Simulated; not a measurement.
```xyz
11

B     0.2652   -1.4509   -0.0051
C     1.1928   -0.5249    0.8206
S     0.9961    0.3617   -0.7998
Si   -0.9520    1.2328   -0.6353
F    -0.8244    2.6417   -1.3585
Cl   -1.4802    1.5559    1.2988
H     0.7075   -2.3570   -0.6436
H    -0.9233   -1.3312    0.1366
H     0.8283    0.0886    1.6379
H     2.2531   -0.7505    0.9041
H    -1.9979    0.4768   -1.3351
```

Geometry: PBE0-D4/def2-TZVP.

Computed with an electronic-structure code, RKS PBE0-D4/def2-TZVPP.

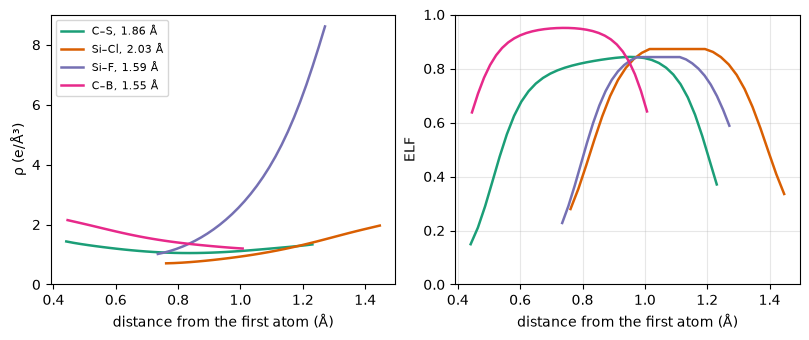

CH$_{5}$BClFSSi. Electron density and electron localisation function along straight lines between neighbouring atoms. The curves leave out the atomic cores.

> Compare the contacts.

C–S (1.86 Å): the density is about 1.1 e/Å³ at the midpoint; the ELF peaks at about 0.85 between the atoms: a covalent bond.
Si–Cl (2.03 Å): ρ at the midpoint is about 0.95 e/Å³; the ELF peaks at about 0.85 between the atoms: a shared but strongly polarised pair.
Si–F (1.59 Å): ρ at the midpoint is about 1.2 e/Å³; the ELF peaks at about 0.85 in the valence shell of F, 0.6 Å from its nucleus, and is about 0.45 at the midpoint.
C–B (1.55 Å): ρ at the midpoint is about 1.4 e/Å³; the ELF peaks at about 0.95 between the atoms, as expected for localised, covalent bonding.

Time and hardware: the PBE0-D4/def2-TZVPP single point behind this (11 atoms in its input) took 6 s of wall time on 4 threads of Arm Neoverse V1. Launch command: `dft run in.yaml --threads 4 --pin off --events-out ev --progress --plain --max-ram 10444MiB`. The host was shared with other jobs. The program was a development build.
